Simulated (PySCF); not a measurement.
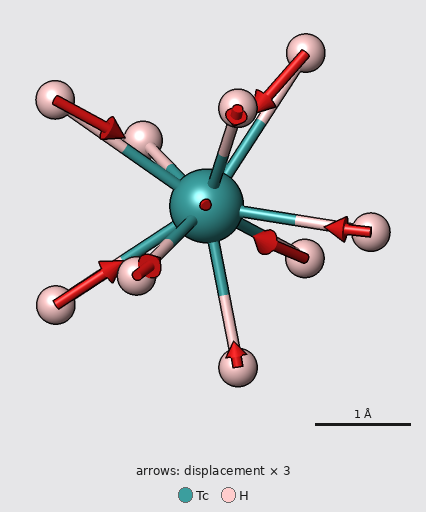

This is a relaxation of TcH$_{9}$ (charge −2). The starting structure is drawn; red arrows show the displacements, magnified 3 times. The two geometries are superimposed by the best rigid fit.

Style: ball-and-stick. Shown at a tilt.

The start comes from GFN2-xTB.

All numbers below come from PBE0-D3(BJ)/def2-SVP geometry optimisation, gas phase in PySCF. 

Which element moves most?

Answer. Hydrogen: up to 0.30 Å, against 0.03 Å for technetium.

What did the optimiser do to the structure, and how much energy did it gain?

Answer. The largest moves after the best rigid fit, 0.30 Å, are those of H atoms. By element the largest moves are H 0.30 Å, Tc 0.03 Å. Among the contacts that change: H–Tc 1.999 → 1.691 Å, H–Tc 1.840 → 1.689 Å, H–Tc 1.733 → 1.652 Å, H–Tc 1.703 → 1.651 Å. After 6 geometry steps the energy has fallen by 191.2 kJ/mol. Largest force component: 1.5 eV/Å at the start, 0.0079 eV/Å at the end. The run took of the order of 9 core-seconds on a shared host.

Limits of the set-up: the basis has no diffuse functions, which an anion needs.
